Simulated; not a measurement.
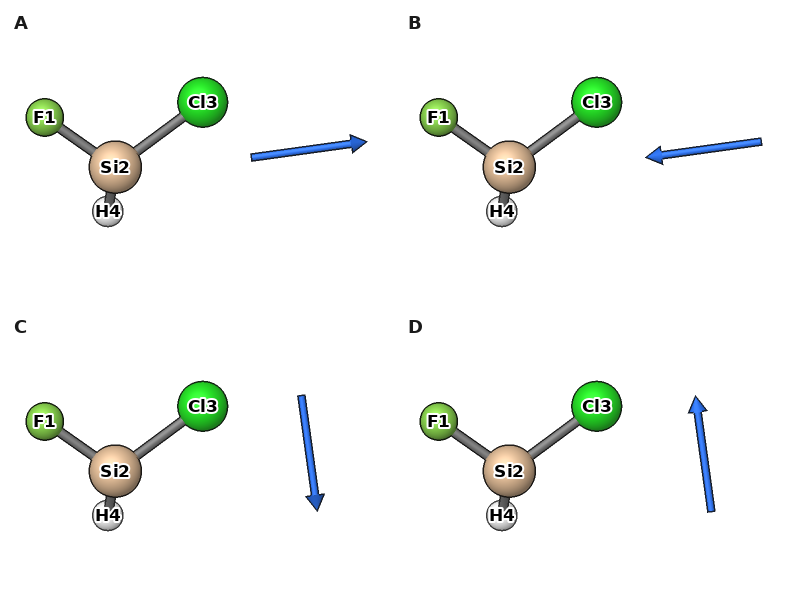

The same molecule four times, each with an arrow. The species is neutral and a spin doublet. The geometry was computed by an optimisation with PBE-D4/def2-SVP. No frequency run is at hand to confirm it as a minimum. Level of theory: UKS PBE-D4/def2-SVP.

Question: Which arrow points along the dipole moment, from the negative to the positive end?

Answer: C. The dipole moment is 1.26 D; it points from the side of F1, Cl3 to the side of H4 (the outermost atoms at the two ends).

Run time: a run of the calculation behind this (4 atoms in its input) took 7.5 s on 2 threads of Arm Neoverse V2. The host was shared, and the program was a development build.
